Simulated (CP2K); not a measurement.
# CH4ClGa (SMILES [CH3][GaH][Cl]) at GFN2-xTB

What is the vertical ionisation energy of CH4ClGa at GFN2-xTB? 

The calculation is run with CP2K 2026.2.

9 further runs of the same task are left out: 5 that didn't finish, 4 set aside as unsound or not needed. Runs told in other sessions of the task aren't counted.

### Step 1. The system as given

CH4ClGa: 7 atoms, total charge 0, spin state singlet. As SMILES, `[CH3][GaH][Cl]`. The coordinates come from a PBE0-D4/def2-TZVP relaxation.

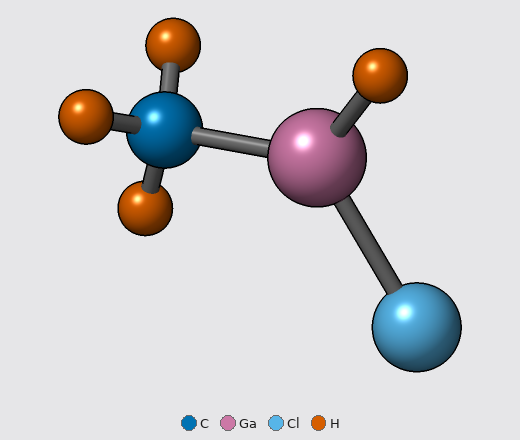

Viewed from a chosen angle; carbon blue, gallium pink, chlorine blue, hydrogen orange.

### Step 2. The energy at GFN2-xTB

molecule.xyz

```xyz
7

C     -0.730500     0.588300    -0.200700
Ga     0.846300    -0.538100     0.035700
Cl     0.865000    -1.794800     1.792800
H     -0.435900     1.637200    -0.283800
H     -1.418300     0.473600     0.636300
H     -1.245900     0.318700    -1.126000
H      2.119300    -0.684800    -0.854300
```

job.inp

```
&FORCE_EVAL
 METHOD QUICKSTEP
 &DFT
  # Quickstep
  &QS
   METHOD XTB
   EPS_DEFAULT 1.0E-10
   &XTB
    GFN_TYPE TBLITE
    &TBLITE
     METHOD GFN2
    &END
    CHECK_ATOMIC_CHARGES F
   &END
  &END
  # no periodic images
  &POISSON
   PERIODIC NONE
   POISSON_SOLVER ANALYTIC
  &END
  # SCF settings
  &SCF
   SCF_GUESS ATOMIC
   EPS_SCF 1.0E-06
   MAX_SCF 150
   ADDED_MOS 4
   &DIAGONALIZATION
    ALGORITHM STANDARD
   &END
   &MIXING
    METHOD DIRECT_P_MIXING
    ALPHA 0.4
   &END
   &SMEAR ON
    METHOD FERMI_DIRAC
    ELECTRONIC_TEMPERATURE [K] 300
   &END
  &END
  # extra output
  &PRINT
   &MOMENTS
    PERIODIC F
    REFERENCE COM
    MAX_MOMENT 1
   &END
   &MO ON
    ENERGIES T
    OCCUPATION_NUMBERS T
    NDIGITS 6
    &EACH
     QS_SCF 0
    &END
    ADD_LAST NUMERIC
   &END
   &HIRSHFELD OFF
   &END
  &END
 &END
 # atoms, cell and kinds
 &SUBSYS
  &CELL
   ABC 13.5 13.4 12.9
   PERIODIC NONE
  &END
  &TOPOLOGY
   COORD_FILE_NAME molecule.xyz
   COORD_FILE_FORMAT XYZ
   &CENTER_COORDINATES
   &END
  &END
 &END
&END

&GLOBAL
 PROJECT job
 RUN_TYPE ENERGY
 PRINT_LEVEL MEDIUM
&END
```

Launch:

```bash
$ OMP_NUM_THREADS=1 cp2k.psmp -i job.inp -o job.out
```

The log of the run:

```text
CP2K| version string:                                       CP2K version 2026.2
[...]
 GLOBAL| Method name                                                        CP2K
[...]
 GLOBAL| Run type                                                         ENERGY
[...]
                             - Atoms:                                          7
[...]
                             - Spherical basis functions:                     26
[...]
 Number of electrons:                                                         18
[...]
  *** SCF run converged in    16 steps ***
[...]
  Fermi energy:                                                -0.27032625815846
[...]
 TB_DIPOLE| Moment [Debye]         -1.37589661       1.78339271      -1.33241476
 TB_DIPOLE| Derivative [a.u.]       0.00000000       0.00000000       0.00000000
[...]
 ENERGY| Total FORCE_EVAL ( QS ) energy [hartree]             -9.966534632273580
[...]
```

Wall time 1.2 s (1 thread of Intel Xeon Platinum 8259CL at 2.50GHz (Skylake/Cascade Lake), shared host); peak memory 0.19 GiB.

### Step 3. The doublet cation

molecule.xyz is that of step 2.

run.inp

```
&FORCE_EVAL
  METHOD QS
  &DFT
    CHARGE 1
    MULTIPLICITY 2
    SPIN_POLARIZED T
    &QS
      METHOD XTB
      EPS_DEFAULT 1.0E-10
      &XTB
        GFN_TYPE TBLITE
        &TBLITE
          METHOD GFN2
        &END TBLITE
        CHECK_ATOMIC_CHARGES F
      &END XTB
    &END QS
    &POISSON
      PERIODIC NONE
      POISSON_SOLVER ANALYTIC
    &END POISSON
    &SCF
      SCF_GUESS ATOMIC
      EPS_SCF 1.0E-06
      MAX_SCF 150
      ADDED_MOS 4
      &DIAGONALIZATION
        ALGORITHM STANDARD
      &END DIAGONALIZATION
      &MIXING
        METHOD DIRECT_P_MIXING
        ALPHA 0.4
      &END MIXING
      &SMEAR ON
        METHOD FERMI_DIRAC
        ELECTRONIC_TEMPERATURE [K] 300
        FIXED_MAGNETIC_MOMENT 1.0
      &END SMEAR
    &END SCF
    &PRINT
      &MOMENTS
        PERIODIC F
        REFERENCE COM
        MAX_MOMENT 1
      &END MOMENTS
      &MO ON
        ENERGIES T
        OCCUPATION_NUMBERS T
        NDIGITS 6
        &EACH
          QS_SCF 0
        &END EACH
        ADD_LAST NUMERIC
      &END MO
      &HIRSHFELD OFF
      &END HIRSHFELD
    &END PRINT
  &END DFT
  &SUBSYS
    &CELL
      ABC [angstrom] 13.5 13.4 12.9
      PERIODIC NONE
    &END CELL
    &TOPOLOGY
      COORD_FILE_NAME molecule.xyz
      COORD_FILE_FORMAT XYZ
      &CENTER_COORDINATES
      &END CENTER_COORDINATES
    &END TOPOLOGY
  &END SUBSYS
&END FORCE_EVAL

&GLOBAL
  PROJECT run
  RUN_TYPE ENERGY
  PRINT_LEVEL MEDIUM
&END GLOBAL
```

Launch:

```bash
$ OMP_NUM_THREADS=1 cp2k.psmp -i run.inp -o run.out
```

The log of the run:

```text
CP2K| version string:                                       CP2K version 2026.2
[...]
 GLOBAL| Method name                                                        CP2K
[...]
 GLOBAL| Run type                                                         ENERGY
[...]
                             - Atoms:                                          7
[...]
                             - Spherical basis functions:                     26
[...]
 Number of electrons:                                                          9
[...]
  *** SCF run converged in    24 steps ***
[...]
  Fermi energy:                                                -0.55864600183753
[...]
 TB_DIPOLE| Moment [Debye]         -1.96110752       3.06176908      -2.64541732
 TB_DIPOLE| Derivative [a.u.]       0.00000000       0.00000000       0.00000000
[...]
 ENERGY| Total FORCE_EVAL ( QS ) energy [hartree]             -9.445227002576095
[...]
```

It took 1.2 s on 1 thread of Intel Xeon Platinum 8259CL at 2.50GHz (Skylake/Cascade Lake), shared host; peak memory 0.19 GiB.

### Step 4. Results

Level: GFN2-xTB.

| quantity | value |
| --- | --- |
| singlet CH4ClGa: total energy | -9.96653 Eh |
| singlet CH4ClGa: dipole moment (from atomic charges alone) | 2.62 D |
| singlet CH4ClGa: HOMO energy | -11.37 eV |
| singlet CH4ClGa: LUMO energy | -6.46 eV |
| singlet CH4ClGa: HOMO–LUMO gap | 4.91 eV |
| singlet CH4ClGa: dispersion energy | -8.23 kJ/mol |
| doublet cation: total energy | -9.44523 Eh |
| doublet cation: HOMO energy (highest over α and β) | -17.33 eV |
| doublet cation: LUMO energy (lowest over α and β) | -17.04 eV |
| doublet cation: dispersion energy | -6.64 kJ/mol |
| vertical ionisation energy (to the doublet cation) | 14.186 eV |

The vertical ionisation energy comes to 14.19 eV (327 kcal/mol). No empirical shift is applied, and without it xTB methods put this difference several eV too high. The dipole (singlet CH4ClGa) comes from point charges on the atoms alone, without atomic dipoles, so it is partial.
